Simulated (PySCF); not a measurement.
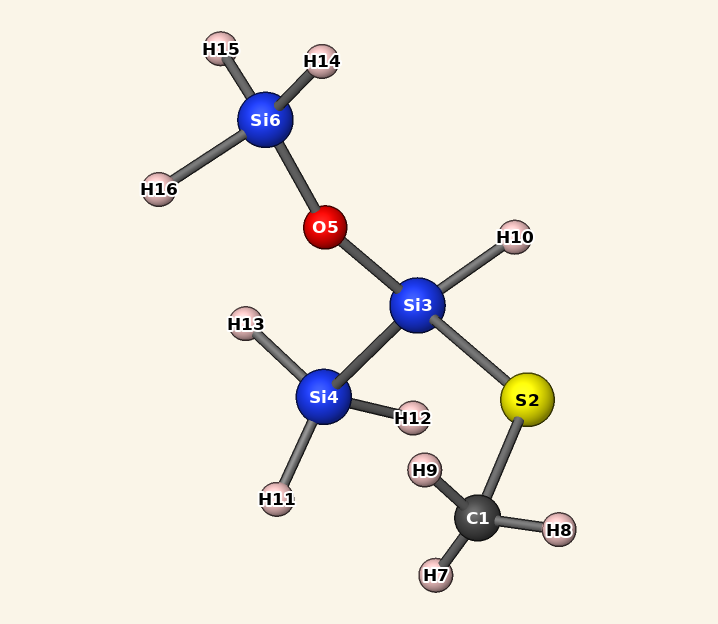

The questions are on isotropic NMR shieldings of the H atoms. Geometry: a frame of a GFN2-xTB molecular-dynamics simulation, not a minimum. Method: GIAO PBE0/pcSseg-1 NMR shielding, non-relativistic, gas phase (PySCF 2.14.0).

Which H atom is the most shielded (lowest chemical shift)?

Answer. H11 (29.73 ppm).

Which H atom is the least shielded (highest chemical shift)?

Answer. H16 (24.75 ppm).

How wide is the range of H shifts?

Answer. 4.98 ppm.

Give the isotropic NMR shieldings of the H atoms atom by atom.

```tsv
atom	σ (ppm)
H7	27.85
H8	27.55
H9	27.95
H10	25.91
H11	29.73
H12	28.35
H13	27.72
H14	26.59
H15	25.64
H16	24.75
```

Cost: the PBE0/pcSseg-1 NMR shielding run behind this (16 atoms in its input) took 59 s of wall time on one thread (processor not recorded).
